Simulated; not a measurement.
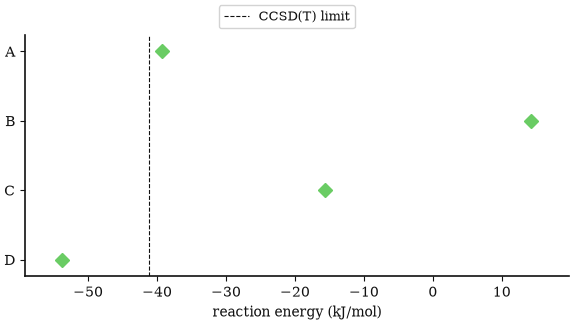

Electronic reaction energy of InSiH₄F (F[SiH2][InH2]) + CH₇BSi (CB[SiH3]) → CH₈BInSi ([SiH3]B[CH2][InH2]) + SiH₃F (F[SiH3]) (SMILES in brackets) at several levels (functionals in def2-TZVPP unless a basis is named), isolated molecules at PBE0-D4 triple-zeta geometries, minima by their frequencies, no zero-point or thermal terms. The line is frozen-core CCSD(T) at the basis limit (MP2 extrapolated from triple and quadruple zeta, plus CCSD(T) less MP2 in a smaller set). RPA holds a correlation term that converges slowly with the basis, so part of the distance to the limit is basis error. Core potentials past Kr. The limit lies 4.4 kJ/mol from CCSD(T)/def2-TZVPP, so the line itself is uncertain by a part of that.

The letters stand for HF/def2-QZVPP, MP2/def2-limit, PBE0 and RPA. Which is which?

A: RPA (−39.3 kJ/mol); B: HF/def2-QZVPP (14.3 kJ/mol); C: PBE0 (−15.6 kJ/mol); D: MP2/def2-limit (−53.7 kJ/mol).

Note: outer-core shells are correlated without core-valence functions, which makes the correlated values less sure; spin-orbit coupling is left out, and with In it can shift these values; one conformer of each flexible molecule.
